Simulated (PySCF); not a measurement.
**C3H8O (1-propanol) at MP2/def2-SVP**

What is the vertical ionisation energy of C3H8O (1-propanol) at MP2/def2-SVP? Input form: a Python script.

The results are computed with PySCF 2.14.0.

2 further runs of the same task are left out: 2 set aside as unsound or not needed.

**1. Starting point**

C3H8O: 12 atoms, total charge 0, spin state singlet. SMILES: `CCCO`. The shape is that of a PBE0-D4/def2-TZVP optimisation. This is one conformer, not always the lowest.

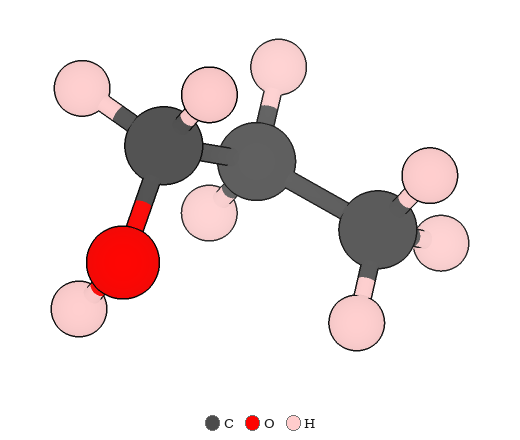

Viewed from a chosen angle; carbon dark grey, oxygen red, hydrogen pink.

**2. The energy at MP2/def2-SVP**

Input file job.py:

```python
from pyscf import gto, mp

molecule = gto.M(
    atom='''
C     -1.945851     1.484758     1.112671
C     -0.486416    -0.961304     0.764772
C      2.012558    -0.601122    -0.594319
O      1.739682     0.397031    -3.057577
H     -2.290726     2.399385    -0.703734
H     -3.767925     1.153678     2.023519
H     -0.884959     2.814180     2.286758
H     -1.633101    -2.329654    -0.292341
H     -0.104313    -1.838892     2.601397
H      3.180220     0.765150     0.426889
H      3.059656    -2.393716    -0.639105
H      0.777811    -0.785748    -4.043636
''',
    basis='def2-svp',
    max_memory=1860,
    verbose=3,
    charge=0,
    unit='bohr',
)

mf = molecule.RHF()
mf.conv_tol = 1e-10
mf.kernel()
if not mf.converged:
    mf = mf.newton().run(mf.mo_coeff, mf.mo_occ)

pt = mp.MP2(mf).run()
energy = pt.e_tot
print(f'total energy: {energy:.8f} hartree')
```

On the command line:

```console
$ OMP_NUM_THREADS=1 python job.py
```

What it wrote:

```text
converged SCF energy = -192.974236564687
E(RMP2) = -193.609118189081  E_corr = -0.634881624393911
E(SCS-RMP2) = -193.607402185319  E_corr = -0.633165620631974
total energy: -193.60911819 hartree
```

Wall time 2.2 s (1 thread of Arm Neoverse V2, shared host); peak memory 0.26 GiB.

**3. The doublet cation at the same level**

Input file input.xyz:

```xyz
12

C     -1.029700     0.785700     0.588800
C     -0.257400    -0.508700     0.404700
C      1.065000    -0.318100    -0.314500
O      0.920600     0.210100    -1.618000
H     -1.212200     1.269700    -0.372400
H     -1.993900     0.610500     1.070800
H     -0.468300     1.489200     1.210100
H     -0.864200    -1.232800    -0.154700
H     -0.055200    -0.973100     1.376600
H      1.682900     0.404900     0.225900
H      1.619100    -1.266700    -0.338200
H      0.411600    -0.415800    -2.139800
```

Input file input.py:

```python
from pyscf import gto, scf, mp

mol = gto.Mole()
mol.atom = 'input.xyz'
mol.spin = 1
mol.basis = 'def2-svp'
mol.max_memory = 1860
mol.charge = 1
mol.verbose = 3
mol.build()

mf = scf.UHF(mol)
mf.conv_tol = 1e-10
mf.kernel()
if not mf.converged:
    mf = mf.newton().run(mf.mo_coeff, mf.mo_occ)

pt = mp.MP2(mf).run()
e_final = pt.e_tot
print('E = %.10f Eh' % e_final)
```

On the command line:

```console
$ OMP_NUM_THREADS=1 python input.py
```

What it wrote:

```text
converged SCF energy = -192.626907872498  <S^2> = 0.7611935  2S+1 = 2.0111624
E(UMP2) = -193.215720515165  E_corr = -0.588812642666528
E(SCS-UMP2) = -193.216071564027  E_corr = -0.58916369152919
E = -193.2157205152 Eh
```

It took 4.8 s on 1 thread of Arm Neoverse V2, shared host; peak memory 0.28 GiB.

**4. Results**

At MP2/def2-SVP:

| quantity | value |
| --- | --- |
| singlet C3H8O: total energy | -193.60912 Eh |
| singlet C3H8O: dipole moment (Hartree–Fock density) | 1.81 D |
| singlet C3H8O: HOMO energy (Hartree–Fock orbitals) | -11.86 eV |
| singlet C3H8O: LUMO energy (Hartree–Fock orbitals) | 4.62 eV |
| singlet C3H8O: HOMO–LUMO gap (Hartree–Fock orbitals) | 16.48 eV |
| singlet C3H8O: correlation energy | -634.9 mEh |
| doublet cation: total energy | -193.21572 Eh |
| doublet cation: HOMO energy (Hartree–Fock orbitals) (highest over α and β) | -18.37 eV |
| doublet cation: LUMO energy (Hartree–Fock orbitals) (lowest over α and β) | -6.87 eV |
| doublet cation: correlation energy | -588.8 mEh |
| doublet cation: ⟨S²⟩ of the reference determinant | 0.761 |
| vertical ionisation energy (to the doublet cation) | 10.705 eV |

What this shows: Removing an electron at fixed nuclei costs 10.70 eV (247 kcal/mol). Mulliken charges (singlet C3H8O) of the mean-field density run from -0.46 on O4 to +0.27 on C3; they depend strongly on the basis.
